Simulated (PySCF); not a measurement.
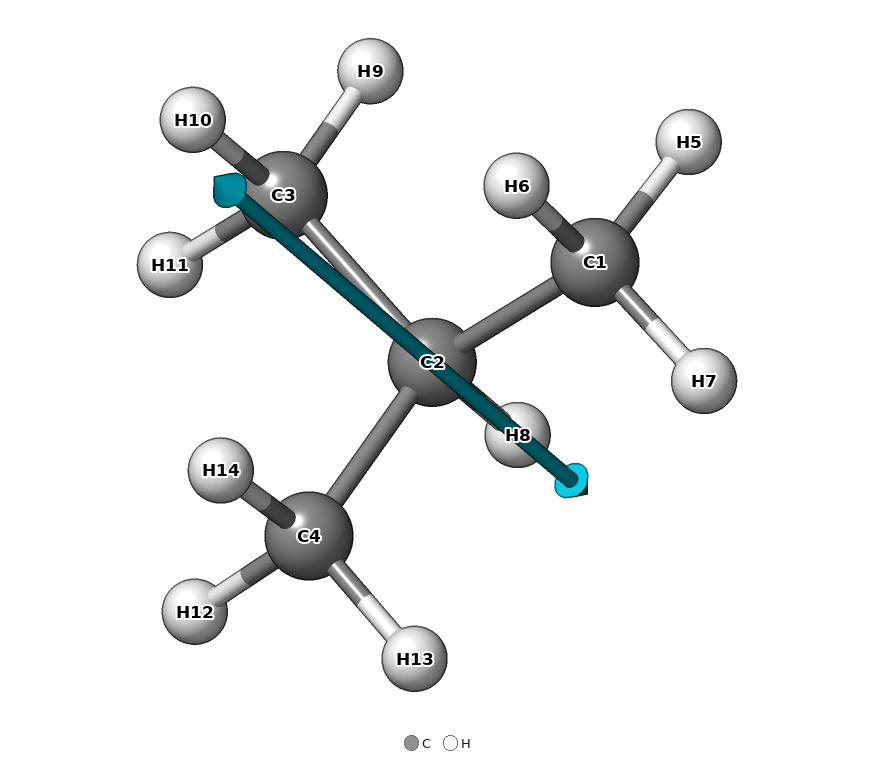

The double arrow shows the direction of the transition dipole to excited singlet state 4 (its length means nothing). Computed geometry: PBE0-D3(BJ)/def2-TZVP optimisation. No frequency run is at hand to confirm it as a minimum. Properties computed with TDDFT ωB97X-D/aug-cc-pVTZ, vertical, gas phase, core orbitals frozen in the response (PySCF 2.14.0).

Give its energy, strength and character.

Answer. 8.87 eV (140 nm), oscillator strength 0.17, mainly HOMO → LUMO+3 (weight 0.84); transition dipole 2.22 D.

Time and hardware: the TDDFT wB97X-D/aug-cc-pVTZ run behind this (14 atoms in its input) needed 17 min of wall time on 2 threads of Intel Xeon at 2.5 GHz, with a peak memory of 2.5 GiB. The host was shared with other jobs.
